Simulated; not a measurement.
**CH4Si+ (doublet): trial inputs and their diagnosis**

1 input is run for CH4Si+ (doublet) as typed; the log has to tell whether the result can be used and what must change.

Method: the settings change from run to run; program: unnamed code, Gaussian basis.

19 further runs of the same task are left out: 7 that didn't finish, 12 set aside as unsound or not needed.

### Step 1. What is computed

The geometry is a PBE0/def2-TZVP stationary point (not a proven minimum) of the parent state, kept for this charge and spin.

6 atoms, charge 1, spin multiplicity 2.

Atoms are counted from 1 here; the program's logs count them from 0.

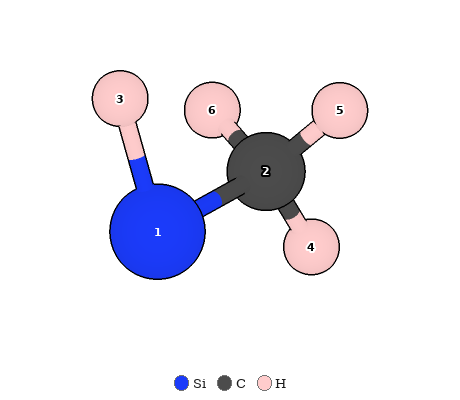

The geometry (silicon blue, carbon dark grey, hydrogen pink); atoms are numbered from 1 in the order of the file.

### Step 2. Input 1

File in.yaml:

```yaml
crystal:
  periodic: [false, false, false]
  atoms:
    - {symbol: Si, position_ang: [0.000000, -0.078870, 0.665530]}
    - {symbol: C, position_ang: [0.000000, 0.038824, -1.223517]}
    - {symbol: H, position_ang: [0.000000, 1.437843, 0.873048]}
    - {symbol: H, position_ang: [0.000000, -0.930054, -1.724242]}
    - {symbol: H, position_ang: [0.873556, 0.613614, -1.556876]}
    - {symbol: H, position_ang: [-0.873557, 0.613614, -1.556876]}
basis:
  gaussian: {orbitals: def2-SVP}
total_charge: 1
magnetization: {spin_polarized: true, initial_magnetization: 1}
correlation: {method: mp2, electrons: outside_noble_gas}
accuracy: high
symmetry: c1
```

Launch:

```sh
dft run in.yaml --threads 1 --pin off --events-out ev --progress --plain --max-ram 2393MiB
```

Standard output:

```text
Error: YAML parse error: error: line 16 column 1: unknown field `symmetry`, expected one of crystal, accuracy, basis, kpoints, hamiltonian, magnetization, projection, total_charge, correlation, batch, efield, external_charges, scf, relax, neb, saddle, md, ramp, phonons, dielectric, real_time, elastic, magnetic_configurations, gw, evaluate, workflow, output, checkpoint, execution
  --> <input>:16:1
   |
14 | correlation: {method: mp2, electrons: outside_noble_gas}
15 | accuracy: high
16 | symmetry: c1
   | ^ unknown field `symmetry`, expected one of crystal, accuracy, basis, kpoints, hamiltonian, magnetization, projection, total_charge, correlation, batch, efield, external_charges, scf, relax, neb, saddle, md, ramp, phonons, dielectric, real_time, elastic, magnetic_configurations, gw, evaluate, workflow, output, checkpoint, execution
```

Wall time 0.03 s (1 thread of Arm Neoverse V1, shared host).

Diagnosis: The run was refused. The input holds a key that the program doesn't read here. To mend it, remove it or spell it as the reference does.

### Step 3. Summary

| input | level | ended | cause | time |
| --- | --- | --- | --- | --- |
| 1 | MP2 on UHF/def2-SVP | refused | the input holds a key that the program doesn't read here | 0.03 s |

1 refused.
